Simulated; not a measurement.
# Calculations on CH₆ClSi

Part 1: Relaxation

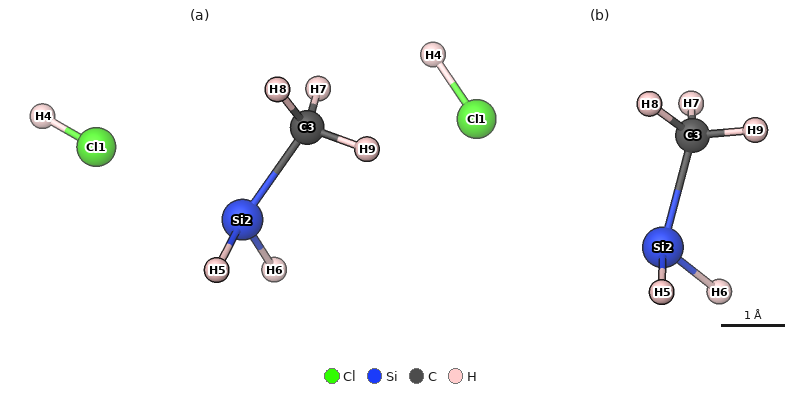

The structure of CH6ClSi (multiplicity 2) (started from a transition state, displaced along its imaginary mode) before (left) and after (right) a relaxation, at one scale.

A ball-and-stick model, seen at a tilt.

Level of theory: UKS PBE0-D4/def2-TZVP. Set-up: force threshold 0.005 eV/Å; at most 200 steps.

What changed between the two?

The largest move after the best rigid fit is that of H4, 1.00 Å. Largest moves by element: H 1.00 Å, Si 0.57 Å, Cl 0.57 Å, C 0.29 Å. Some distances before and after: Cl1–Si2 2.788 → 3.830 Å, Cl1–H4 1.058 → 1.280 Å, Si2–H6 1.474 → 1.491 Å, Si2–H5 1.475 → 1.491 Å. Bond angles that change, for instance: H5–Si2–H6 113.4° → 109.4°, C3–Si2–H6 114.6° → 111.9°, C3–Si2–H5 114.5° → 111.9°. Over 15 accepted moves (16 points after the start) the energy falls by 1.648 eV. Largest force component: 9.1 eV/Å at the start, 0.00097 eV/Å at the end. The line search rejected the trial step at point 8 of the run, counted from 0. Cost: 63 s on 4 threads of Arm Neoverse N1 (shared host).

Limits of the set-up: the start holds two separate molecules, 2.8 Å apart at their closest, whose relative position is a soft coordinate.

Part 2: Relaxation

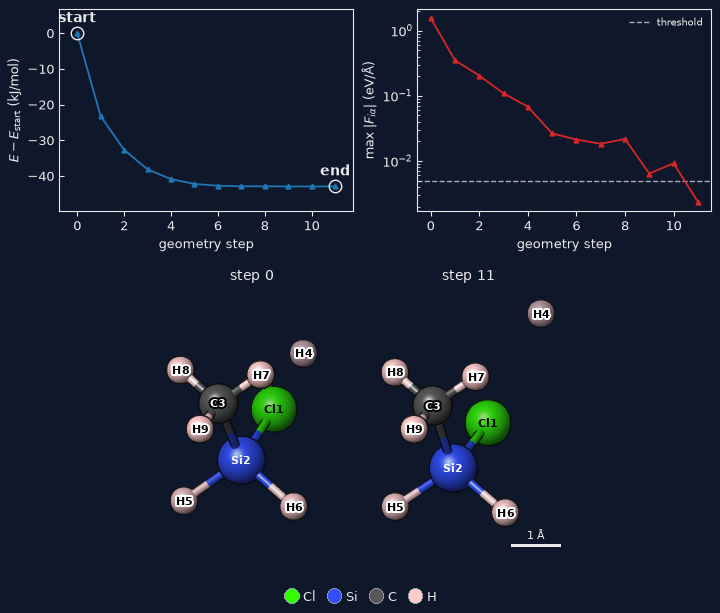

First and last geometry of a relaxation of CH6ClSi (multiplicity 2) (started from a transition state, displaced along its imaginary mode), with the history of the run. Style: ball-and-stick. Shown from a free direction.

The calculation used UKS PBE0-D4/def2-TZVP.

Input
```yaml
crystal:
  periodic: [false, false, false]
  atoms:
    - {symbol: Cl, position_ang: [0.916884, 0.207565, 1.683267]}
    - {symbol: Si, position_ang: [-0.170737, -0.712777, 0.291977]}
    - {symbol: C, position_ang: [-0.400742, 0.409853, -1.183744]}
    - {symbol: H, position_ang: [1.975035, 1.222681, 2.905184]}
    - {symbol: H, position_ang: [0.506272, -1.988006, -0.117095]}
    - {symbol: H, position_ang: [-1.500635, -1.091184, 0.876026]}
    - {symbol: H, position_ang: [-0.904681, 1.327076, -0.875883]}
    - {symbol: H, position_ang: [0.572738, 0.676879, -1.597676]}
    - {symbol: H, position_ang: [-0.994235, -0.052087, -1.982056]}
basis:
  gaussian: {orbitals: def2-TZVP}
magnetization: {spin_polarized: true, initial_magnetization: 1}
hamiltonian: {xc: pbe0, dispersion: d4}
relax: {f_tol: 0.005, max_steps: 200}
```

Command:
```bash
dft run in.yaml --threads 4 --pin off --events-out ev --progress --plain --max-ram 9574MiB
```

Q: Read the history and describe the run.

A: It converged. The energy falls by 42.9 kJ/mol in 11 geometry steps. The largest force component goes from 1.6 to 0.0024 eV/Å. H4 moves most after the best rigid fit: 1.39 Å. Largest moves by element: H 1.39 Å, Cl 0.28 Å, Si 0.27 Å, C 0.11 Å. Near-neighbour distances that change, for instance: Cl1–H4 1.909 → 3.523 Å, Cl1–Si2 1.991 → 2.062 Å, Si2–H5 1.501 → 1.483 Å, Si2–C3 1.868 → 1.857 Å. Bond angles that change, for instance: Si2–C3–H9 112.9° → 110.0°, H5–Si2–H6 107.0° → 109.5°, Cl1–Si2–H5 109.7° → 107.2°.

```tsv
step	E − E(0), kJ/mol	largest force component, eV/Å
0	0.00	1.5614
1	-23.24	0.3503
2	-32.63	0.2040
3	-38.11	0.1090
4	-40.83	0.0680
5	-42.20	0.0265
6	-42.69	0.0213
7	-42.85	0.0184
8	-42.85	0.0218
9	-42.89	0.0064
10	-42.90	0.0092
11	-42.90	0.0024
```

Part 3: Reaction

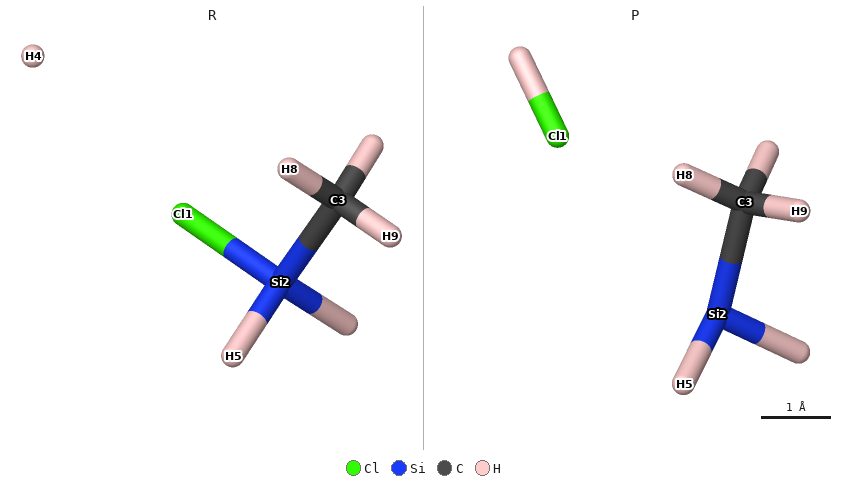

Reactant (R) and product (P) of one elementary step of CH6ClSi (multiplicity 2). A stick model, seen from a free direction.

Stationary points at PBE0-D4/def2-TZVP, single-point energies with CCSD(T)/CBS, BHLYP-D4, CAM-B3LYP-D4, B97M-V (def2-TZVPP where no basis is named). The energies are electronic, without zero-point or thermal terms, and both ends are the minima reached downhill from the saddle, with any fragments still in contact. CCSD(T)/CBS stands for a frozen-core estimate: MP2 correlation extrapolated from def2-TZVPP and def2-QZVPP, CCSD(T) minus MP2 from the smaller set.

R:
```xyz
9

Cl    0.7927   -0.0439    1.6532
Si   -0.3212   -0.8552    0.1192
C    -0.4591    0.3716   -1.2681
H     2.7407    1.9556    3.8024
H     0.3682   -2.0946   -0.3155
H    -1.6519   -1.1989    0.6773
H    -0.9488    1.2864   -0.9284
H     0.5285    0.6314   -1.6545
H    -1.0490   -0.0525   -2.0855
```

P:
```xyz
9

Cl    1.5389    0.9806    2.2405
Si   -0.5794   -1.2804   -0.0103
C    -0.3261    0.3218   -0.9483
H     2.1928    2.0171    2.6106
H     0.0170   -2.4442   -0.7258
H    -2.0217   -1.5478    0.2548
H    -0.7427    1.1634   -0.3918
H     0.7373    0.5122   -1.1041
H    -0.8161    0.2773   -1.9256
```

Q: Predict the saddle point between them and the barrier.

A: Counted by bonded pieces, R holds CH₅ClSi + H and P holds CH₅Si + HCl. From R over the saddle to P, a bond forms: Cl1–H4 (3.52 → 1.48 → 1.28 Å). A bond breaks: Cl1–Si2 (2.06 → 2.39 → 3.83 Å). The saddle has one imaginary mode, 445i cm⁻¹. With CCSD(T)/CBS the barrier is 89.5 kJ/mol from R and 60.8 kJ/mol from P, and P lies 28.7 kJ/mol above R.

```
       level  barrier from R (kJ/mol)  barrier from P (kJ/mol)  P less R (kJ/mol)
 CCSD(T)/CBS                     89.5                     60.8               28.7
    BHLYP-D4                     89.3                     64.0               25.3
CAM-B3LYP-D4                     79.3                     58.1               21.2
      B97M-V                     74.2                     47.0               27.2
```

Against CCSD(T)/CBS, BHLYP-D4 comes closest on the barrier from R (−0.2 kJ/mol) and B97M-V misses most (−15.3 kJ/mol).

Saddle geometry:

```xyz
9

Cl    1.0848    0.3679    1.8732
Si   -0.2274   -0.7722    0.2342
C    -0.4062    0.4096   -1.1951
H     1.9038    1.1576    2.8252
H     0.5030   -2.0124   -0.1356
H    -1.5299   -1.1102    0.8646
H    -0.9015    1.3272   -0.8718
H     0.5737    0.6719   -1.5986
H    -1.0004   -0.0395   -1.9961
```

The saddle point in the same view, with dashed sticks for the bonds that form or break:

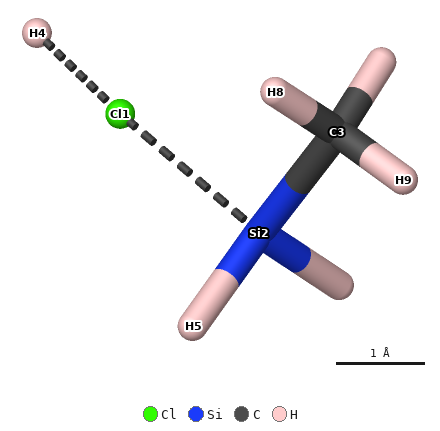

Limits of the set-up: the start holds two separate molecules, 3.5 Å apart at their closest, whose relative position is a soft coordinate.

Part 4: Path

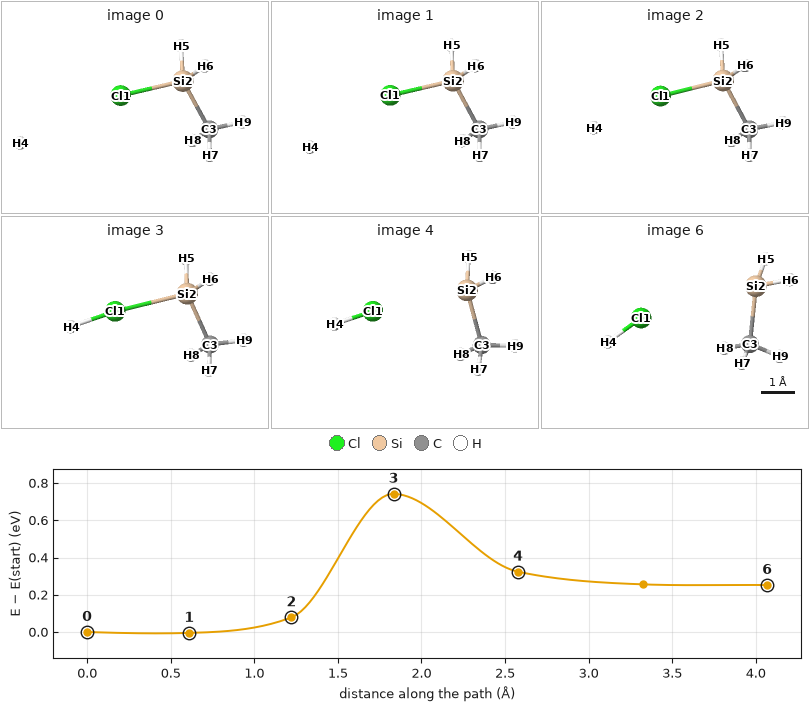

NEB run on CH$_{6}$ClSi (multiplicity 2), made up of CH5ClSi and H. Images are numbered from 0 (start) to 6 (end). Style: ball-and-stick. Shown at a tilt.

Computed with UKS PBE0-D4/def2-SVP. Run with 5 movable images; climbing image.

What happens along the path, and what is the barrier?

Answer. The energy climbs by 0.74 eV to image 3 and then falls by 0.49 eV, so the end point sits at +0.25 eV. Image 1 lies below both ends, at 0.00 eV, so an end isn't at the bottom of its valley. Breaking: Cl1–Si2 (2.06 → 2.39 at the top → 3.83 Å). Forming: Cl1–H4 (3.52 → 1.51 at the top → 1.28 Å). The band converged in 10 iterations. The largest component of the band force went from 3.2 to 0.041 eV/Å. The climbing image converged on the top of the path. The largest force component is 0.27 eV/Å at the start and 0.29 eV/Å at the end; unless such forces sit on atoms held in place, that end is no minimum, and the barrier measured from it can be far off.

Limits of the set-up: the start holds two separate molecules, 3.5 Å apart at their closest, whose relative position is a soft coordinate.
